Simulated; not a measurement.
# ZrC/CaO/ZrC, plane by plane

A film of CaO between ZrC on both sides, with empty space beyond the electrodes. The picture shows the structure after relaxing the atoms with PBE.

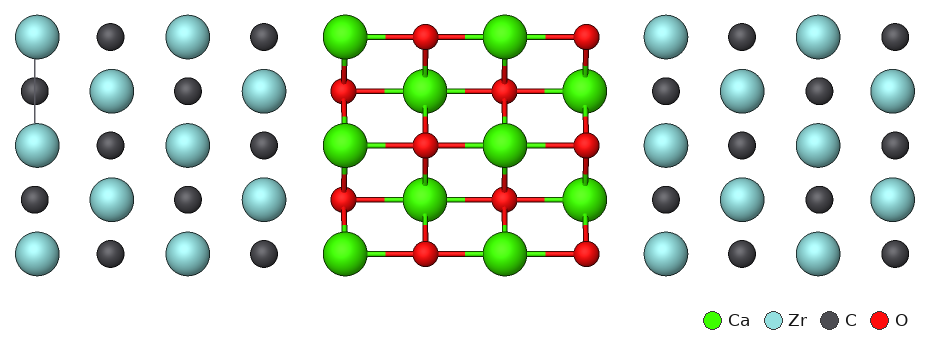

CaO has the rock-salt structure here. Left to right the picture shows four planes of ZrC, four planes that hold Ca and O, and four planes of ZrC. From its first to its last plane the CaO film measures 7.41 Å. On both sides the electrode's nearest plane stands 2.47 Å away. To share one net in the plane, the materials are stretched (+) or compressed (−) along the interface: CaO by −2.5 %.

```
plane         atoms  distance to the next (Å)
    1  1 C and 1 Zr                      2.31
    2  1 C and 1 Zr                      2.35
    3  1 C and 1 Zr                      2.34
    4  1 C and 1 Zr                      2.47
    5  1 O and 1 Ca                      2.48
    6  1 O and 1 Ca                      2.44
    7  1 O and 1 Ca                      2.48
    8  1 O and 1 Ca                      2.47
    9  1 C and 1 Zr                      2.34
   10  1 C and 1 Zr                      2.35
   11  1 C and 1 Zr                      2.31
   12  1 C and 1 Zr
```

Run time: 1.9 min on 4 threads of Arm Neoverse V1, shared host (relaxation of atoms, PBE, CaZr2C2O, 24 atoms, k-mesh 8×8×1, cutoff 420 eV).
